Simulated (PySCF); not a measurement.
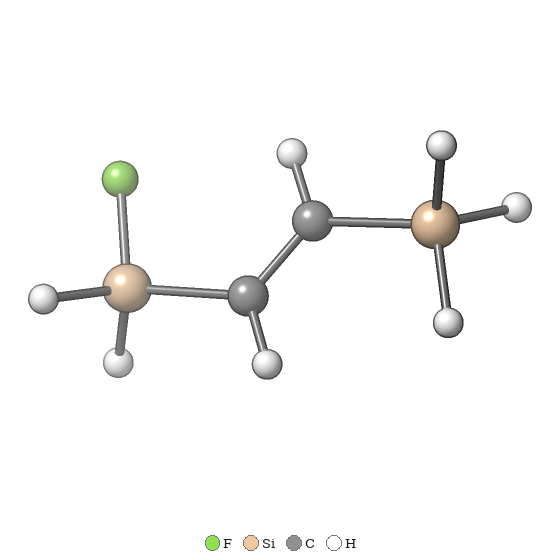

The molecule: C₂H₇FSi₂, SMILES F[SiH2]/C=C/[SiH3].

Simulated rotational absorption lines between 6 and 18 GHz at 1.5 K: rigid rotor with the equilibrium constants and dipole of one optimised conformer (PBE0-D3(BJ)/def2-SVP, PySCF 2.14.0), commonest isotopes; no centrifugal distortion, hyperfine structure, internal rotation or nuclear-spin weights; lines within 1 MHz of each other are summed. Lines of different type are drawn apart.

Q: What are the rotational constants, and what kind of rotor is it?

A: Rotational constants A, B, C = 9.301, 1.130, 1.032 GHz; Ray's κ = −0.98, a near-prolate asymmetric top.

Q: Which dipole components drive the lines?

A:
|μa|, |μb|, |μc| = 0.43, 1.24, 0.00 D; b-type lines carry 81 % of the intensity in this range.

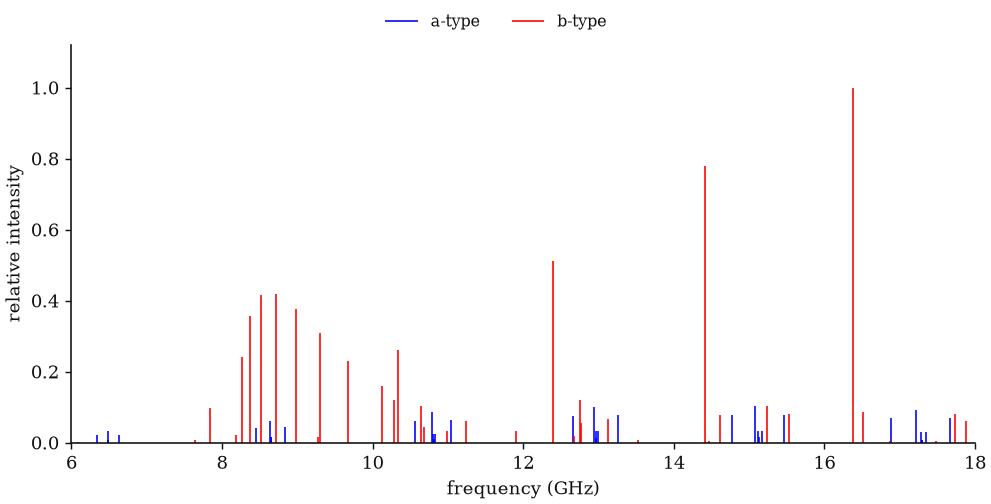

Known limits of this run: coarse grid, loose stop and no frequency check, small forces are noise and the end may be a saddle.

Timing: the PBE0-D3(BJ)/def2-SVP geometry optimisation behind this (12 atoms in its input) needed 26 s of wall time on one thread of Arm Neoverse V2, with a peak memory of 0.46 GiB. The host was shared with other jobs.
